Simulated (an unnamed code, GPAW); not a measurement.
# Polarising 1T-HfS2 bilayer, AB with a field along the normal

The dipole of the cell at several fields, atoms fixed. What does the strongest field give, and what length does the slope stand for?

**Method.** GPAW 26.7.0, plane waves (400 eV), PAW setups, PBE, 9×9 mesh, a dipole layer in the vacuum; geometry relaxed without an applied field with the unnamed code. The cell's area is 11.32 Å², and e/ε0 = 180.95 V Å.

What came out, but for one run:

```
field (V/Å)  dipole (e Å)
       −0.2       −0.1186
       −0.1       −0.0593
      −0.05       −0.0296
       0.05        0.0296
        0.1        0.0593
        0.2        0.1186
        0.3             ?
```

To predict: What is the dipole at 0.3 V/Å?

**Working.** A line through the 6 points has the slope α = 0.593 e Å per V/Å and the intercept p₀ = 0.0000 e Å (r.m.s. residual 2.8e−05). At 0.3 V/Å it gives p = 0.0000 + 0.593 × 0.3 = 0.1779 e Å; the run gives 0.1779 e Å, so the response stays linear to 0.0 % of the induced part. Dividing by ε0 and the area: α/(ε0 A) = 0.593 × 180.95 / 11.32 = 9.48 Å, against 8.83 Å between the outer nuclei. For a gapped layer this length is t(1 − 1/ε), so it fixes ε only once a thickness t is chosen.

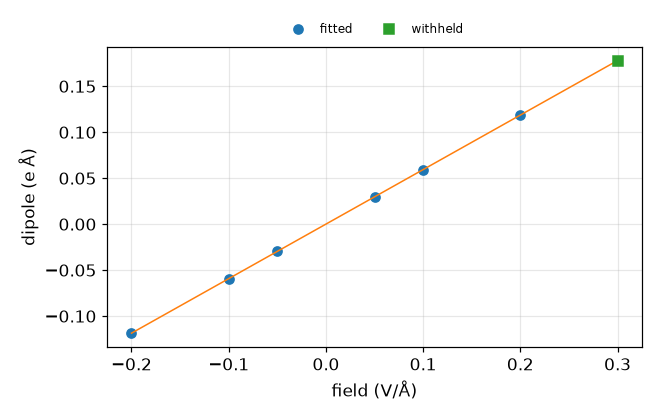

The line and the withheld run.

**Limits.** This is the electronic response alone; ions that move would add to it in polar layers. No run was spin-polarised, so magnetic states weren't tested. Spin-orbit coupling is left out, which matters for the heavier atoms here.

Measured cost of this study's runs, whether or not they are used above (HfS2, 6 atoms), all on 2 threads of Intel Xeon 6975P-C (Granite Rapids), shared host:

| program | run | level | k-mesh | cutoff | runs | wall time |
| --- | --- | --- | --- | --- | --- | --- |
| unnamed code | cell relaxation | PBE+D3(BJ) | 9×9×1 | 420 eV | 1 | 87 s |

[Logs are printed without paths, hosts, clocks, repeated set-up lines and the standing remarks that a program may print on its own settings, such as how far it seeks lower states.]
